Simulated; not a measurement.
# States layer by layer in Si/Mo(100)

The density of states of Si/Mo(100), projected onto the atoms of each layer (PBE, 6 × 6 k-points in the plane). Symbols along the top name the layers, the dashed line is the Fermi level. The brightest or darkest 1 % of values share one colour.

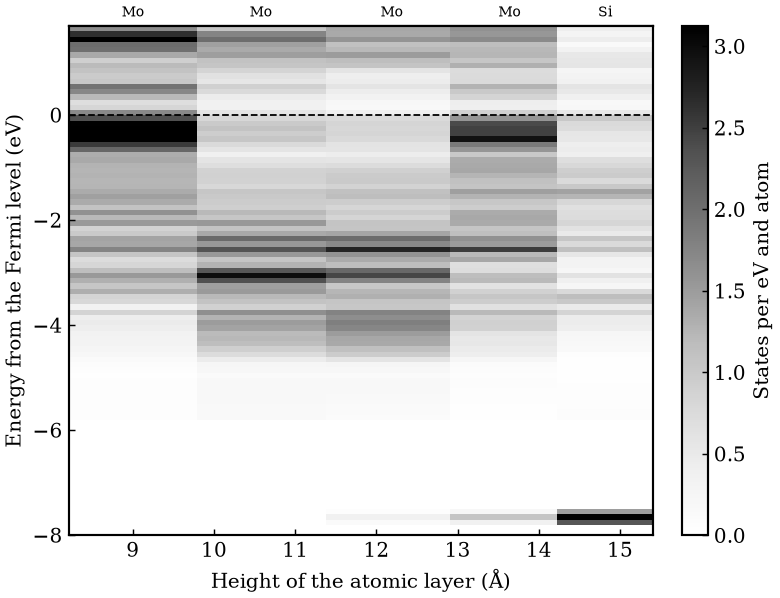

Within 1 eV of the Fermi level the Mo layer at 9.0 Å has the most states, 1.84 per eV and atom, and the Si layer at 14.8 Å (one atom a cell, where full layers have four) the fewest, 0.52. There is one Si atom to 39.7 Å² of surface. Si sits on the upper face alone, in hollows; whether it would rather sit elsewhere isn't told here. The lower face is bare. Only some of the empty bands were computed, so the map stops below the last of them and may lack states near its top.

Run time: 4.7 min on 4 threads of Arm Neoverse V1, shared host (relaxation of atoms and DOS, PBE, SiMo16, 17 atoms, k-mesh 6×6×1, cutoff 420 eV).
